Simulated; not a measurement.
Single-point calculation, with input and output: NiO

The run: single-point calculation of NiO (P4₂/mmc, 4 atoms in the cell). Method and program: DFT, PBE, plane waves, PAW, no spin polarisation.

The structure was made by a generator, so it may or may not be a known phase. Some settings of this run were made unusual or wrong on purpose.

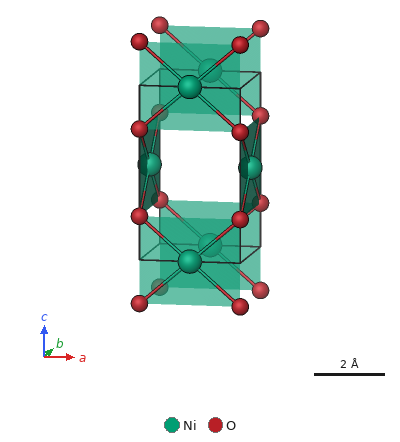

The input geometry (polyhedral view of the cell of the calculation, seen slightly off an axis; polyhedra are completed across the faces of the cell).

Input
```yaml
crystal:
  lattice:
    - [2.9486320075, 0.0, 0.0]
    - [0.0, 2.9486320075, 0.0]
    - [0.0, 0.0, 5.0770176765]
  atoms:
    - { symbol: Ni, position: [0.0, 0.5, 0.5] }
    - { symbol: Ni, position: [0.5, 0.0, 0.0] }
    - { symbol: O, position: [0.0, 0.0, 0.25] }
    - { symbol: O, position: [0.0, 0.0, 0.75] }
basis:
  ecutwfc: 420
kpoints:
  mp_grid: { grid: [16, 16, 10] }
hamiltonian:
  xc: pbe
scf:
  occupations: { method: fixed }
  max_iter: 75
output:
  forces: true
  eigenvalues: true
  stress: true
```

Hardware: 1 thread of Intel Xeon @ 2.70GHz, 189 GiB of memory available, shared host.

Launch command:
```bash
dft run input.yaml --threads 1 --pin off --max-ram 2560MiB --backend cpu --events-out ev --progress --plain --runs-dir out
```

What the program printed
```
Engine: dft, x86_64-unknown-linux-gnu
Pseudopotentials: kind: paw
Pseudopotential: Ni, paw, valence charge 18, recommended cutoff 420 eV (normal), Ni.paw
Pseudopotential: O, paw, valence charge 6, recommended cutoff 420 eV (normal), O.paw
Functional definition: PBE
  parameter kappa = 0.804
  parameter beta = 0.06672455060314922
  exchange = pbe_x(kappa = kappa, mu = beta*pi^2/3)
  correlation = pbe_c(beta = beta)
Crystal: 4 atoms, lattice volume = 44.142 Å³
Basis set: ecut = 420 eV, 829 PW (Γ), exchange–correlation on 40×40×72 points (8 copies of the dense FFT grid, shifted against one another)
Bands: 29, of which v1, the nominal top of the filled ones, is band 24 counted from 1 (23 counted from 0)
Symmetry: 16 space group operations
Space group: P42/mmc (ITA 131), of the structure as read, at distance tolerance 3.5e-5 Å
k-points: 270 of 2560
Non-local potential: Ni, projectors of the file, l = 0: 3, l = 1: 2, l = 2: 3, l = 3: 1
Non-local potential: O, projectors of the file, l = 0: 2, l = 1: 2, l = 2: 1
PAW form: soft (Blöchl's): semilocal exchange-correlation on the pseudo side does not see the compensation charge
PAW one-centre angular grid: Ni, 590 points (default); XC on 64 Gauss nodes
PAW one-centre angular grid: O, 110 points (default); XC on 64 Gauss nodes
Initial density: superposition of atomic densities (neutral atoms: chi_scale 0, normalization atom), corrected by the library's trained network
Initial wavefunctions: pseudopotential atomic-orbital guess
Functional: x = pbe(κ = 0.804, μ = 0.2195149727645171), c = pbe(β = 0.06672455060314922)
SCF iter   1: F=—  HF=-12812.521941 eV  |F-HF|=—  |Δ(HF+E_count)|=         —  Δρ=5.06e-3  dr2=4.88e-3  ethr=1.77e-3  ⟨swp⟩=4.0  Hψ=24375  notcnv=0  defer=736
preconditioner: auto → none  [insulator: Δε(μ)=0.000 eV  Ē_g=9.445 eV  n_scr=16 (ndim 8)  ℏωp=31.6 eV  f_vac=0.026  ε∞_Penn≈12.2]
SCF iter   2: F=—  HF=-12812.524921 eV  |F-HF|=—  |Δ(HF+E_count)|=   2.98e-3  Δρ=7.30e-3  dr2=1.74e-2  ethr=1.02e-5  ⟨swp⟩=2.8  Hψ=17343  notcnv=0  defer=810
SCF iter   3: F=—  HF=-12812.522645 eV  |F-HF|=—  |Δ(HF+E_count)|=   2.28e-3  Δρ=2.71e-3  dr2=1.72e-3  ethr=1.02e-5  ⟨swp⟩=2.9  Hψ=12766  notcnv=0  defer=811
SCF iter   4: F=—  HF=-12812.522544 eV  |F-HF|=—  |Δ(HF+E_count)|=   1.00e-4  Δρ=6.91e-4  dr2=1.13e-4  ethr=3.58e-6  ⟨swp⟩=2.0  Hψ=10248  notcnv=0  defer=810
SCF iter   5: F=—  HF=-12812.522548 eV  |F-HF|=—  |Δ(HF+E_count)|=   3.38e-6  Δρ=1.83e-4  dr2=4.40e-6  ethr=2.36e-7  ⟨swp⟩=2.0  Hψ=10289  notcnv=0  defer=497
SCF iter   6: F=—  HF=-12812.522414 eV  |F-HF|=—  |Δ(HF+E_count)|=   1.34e-4  Δρ=3.32e-5  dr2=2.33e-7  ethr=9.17e-9  ⟨swp⟩=2.0  Hψ=11715  notcnv=0  defer=270
SCF iter   7: F=-12812.522414 eV  HF=-12812.522414 eV  |F-HF|=9.16e-9  |Δ(HF+E_count)|=   2.09e-7  Δρ=6.38e-6  dr2=7.04e-9  ethr=2.08e-10  ⟨swp⟩=9.4  Hψ=35013  notcnv=0
WARN: a fill by count may have filled part of one level: at k-index 266 the highest filled band, 10.934337 eV, and the lowest empty band, 10.934337 eV, stand 7.105e-15 eV apart, within the solve's uncertainty, 3.162e-4 eV. If they are one level, whatever splits it, however little, can move the result. A smearing (`scf.occupations.method` with a `width`) well over the split that the run's distortions make, where the deck can take one, can fill the level evenly. On an open shell (a free atom, a radical) an even fill, a smearing's or one that the run's symmetry operations hold, can lie tenths of an eV above a state that splits the level, and an energy difference taken against it is then off by as much. To look for that state on an open shell, re-run with `crystal.symmetry.detect: false`, without `crystal.symmetry.time_reversal: true` (on a non-collinear deck from a starting moment too), where the deck allows it, and compare the energies; that run can end on one of several states, or fail to converge. If the gap is true, a tighter SCF threshold (`scf.convergence.dr2_threshold`, or `saddle.dr2_threshold`, `phonons.dr2_threshold` by `fd` or `hamiltonian.hubbard.lr.dr2_threshold` where that key governs the SCF) lowers that uncertainty; where it stays it is the eigensolver's: a larger `scf.n_extra_bands` or, on support functions, `scf.eigensolver.kind: davidson` lowers it. See `scf.occupations.method`, Limitations, in the input reference
SCF 1 converged in 7 iterations: F = -12812.522414 eV  dr2 = 7.04e-9
  greatest PAW one-centre occupation: 1.001 electrons in one spin orbital (limit 2), on the Ni atom at site 1 (counted from 0), in its partial waves of l = 1
SCF converged after 7 iterations
Free energy (F): -12812.522414 eV
Harris-Foulkes:  -12812.522414 eV  (|F-HF|=9.16e-9)
Internal energy: -12812.522414 eV  (E = F + TS)
E sigma→0 (E₀):  -12812.522414 eV
Fermi energy:    10.981407 eV
--- Per-component energies (eV) ---
  E_band       = -817.814583
  E_kinetic    = 903.055351
  E_local      = -9023.919196  (includes V_loc(G=0)·N_el)
  E_nonlocal   = 1374.314303
  E_hartree    = 3727.107694
  E_xc         = -311.612108
  E_vxc        = -399.582521  (∫ρ·V_xc dr)
  E_paw        = -3577.852926  (= ΣΔE_a)
  E_vpaw       = -1125.899690  (= ΣTr[D̂ρ^β])
  E_aug_tail   = 0.005814  (compensation charges beyond the density's cutoff)
  E_ewald      = -5903.621346
  E_smearing   = -0.000000  (= −TS)
  E_closure    = -0.000000  (closes the sum)
  Σ components = -12812.522414   (vs F -12812.522414, Δ=0.00e0)
--- Forces (eV/Å), atoms counted from 1 ---
  atom   1  Ni     0.00000000     0.00000000     0.00000000
  atom   2  Ni     0.00000000     0.00000000     0.00000000
  atom   3  O      0.00000000     0.00000000     0.00000000
  atom   4  O      0.00000000     0.00000000     0.00000000
  max |Σ_I F_I| component: 6.15e-29 eV/Å
--- Stress (GPa, compression-positive) ---
      -13.839972       0.000000       0.000000
        0.000000     -13.839972       0.000000
        0.000000       0.000000     -14.176539
  P = ⅓ Tr σ = -13.9522 GPa (-139.522 kbar)
--- Band table (eV; the first three rows and the last of 270) ---
  k-point 0: bands = ["-92.4308", "-92.4300", "-53.1761", "-53.1761", "-53.1138", "-53.1028", "-52.1808", "-52.1808", "-9.2720", "-7.9118", "2.6509", "5.4071", "5.4071", "7.0663", "7.0663", "7.9335", "8.1866", "8.7106", "8.8336", "9.7119", "9.7119", "9.7532", "9.8799", "9.9422", "12.2009", "12.2009", "13.0971", "17.1159", "18.8924"]
  k-point 1: bands = ["-92.4307", "-92.4300", "-53.1761", "-53.1761", "-53.1135", "-53.1031", "-52.1808", "-52.1808", "-9.2443", "-7.9528", "2.7522", "5.4067", "5.4067", "7.0540", "7.0540", "7.7433", "8.0878", "8.7130", "8.9832", "9.7563", "9.7598", "9.7598", "9.8768", "9.9023", "12.1553", "12.1553", "13.2137", "16.8690", "19.2435"]
  k-point 2: bands = ["-92.4307", "-92.4301", "-53.1761", "-53.1761", "-53.1127", "-53.1039", "-52.1808", "-52.1808", "-9.1628", "-8.0688", "3.0483", "5.4060", "5.4060", "7.0228", "7.0228", "7.1362", "8.1407", "8.7158", "9.1620", "9.7652", "9.7932", "9.8677", "9.8921", "9.8921", "12.0284", "12.0284", "13.5256", "16.3926", "20.0224"]
  k-point 269: bands = ["-92.4285", "-92.4285", "-53.1941", "-53.1941", "-53.1048", "-53.1048", "-52.1945", "-52.1945", "-7.9774", "-7.9774", "4.9835", "4.9835", "5.0862", "5.0862", "5.4019", "5.4019", "9.0954", "9.0954", "9.4424", "9.4424", "9.9751", "9.9751", "10.8080", "10.8080", "11.0997", "11.0997", "15.4010", "15.4010", "22.2348"]
```

Outcome

- outcome: converged
- space group (tolerance 0.01 Å): P4₂/mmc (131)
- electrons treated: 48
- free energy: −12812.5224 eV
- Fermi energy: 10.981 eV
- gap on the k-point mesh: none (metallic)
- pressure: −13.95 GPa
- largest force (length of the vector): under 0.001 eV/Å
- wall time: 19 s
- peak memory: 0.52 GiB

A setting was made wrong on purpose: fixed occupations whatever the gap (`scf.occupations`). Fixed occupations are valid only where a gap stays open. The run converged all the same; its numbers are those of the faulty input and shouldn't be used. Notes on the run: filled and empty bands overlap.
